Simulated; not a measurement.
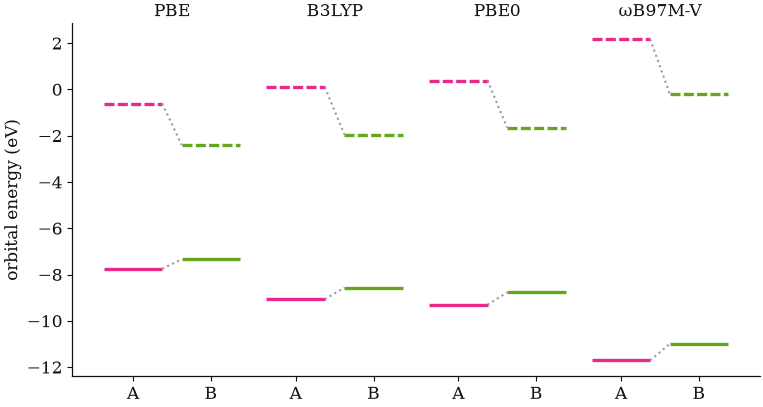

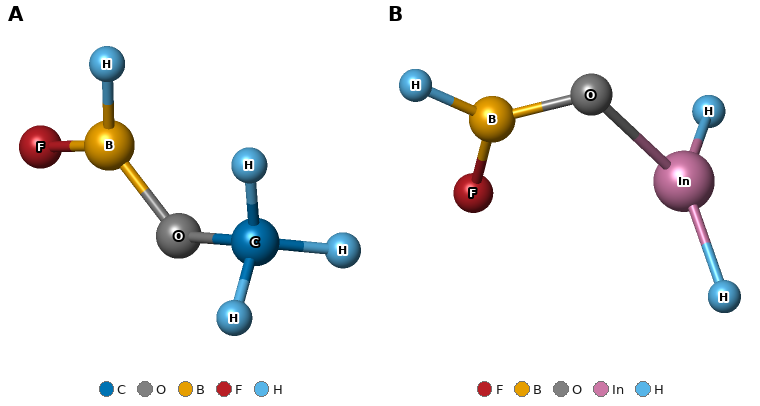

One change: A, CH₄BFO (SMILES COBF), becomes B, InBH₃OF (SMILES FB[O][InH2]). CH₃ on O is replaced by InH₂. HOMO (solid) and LUMO (dashed) computed in def2-TZVPP at PBE0-D4/def2-TZVP geometries, both minima by their frequencies, gas phase. Empty levels above zero depend strongly on the basis.

What does the change do to HOMO and LUMO?

Answer. PBE: the HOMO rises by 0.41 eV, the LUMO falls by 1.80 eV, and the separation goes from 7.14 to 4.93 eV. B3LYP: the HOMO rises by 0.50 eV, the LUMO falls by 2.05 eV, and the separation goes from 9.16 to 6.61 eV. PBE0: the HOMO rises by 0.54 eV, the LUMO falls by 2.03 eV, and the separation goes from 9.69 to 7.12 eV. ωB97M-V: the HOMO rises by 0.71 eV, the LUMO falls by 2.36 eV, and the separation goes from 13.88 to 10.81 eV.

Do the functionals agree on the effect?

Answer. They agree on the direction for both levels; the HOMO shift lies between 0.41 and 0.71 eV and the LUMO shift between −2.36 and −1.80 eV, while the separations themselves differ by up to 6.7 eV between functionals.

Caveats: core potentials past krypton; spin-orbit coupling is left out, and with In it can shift these values; one conformer of each flexible molecule.
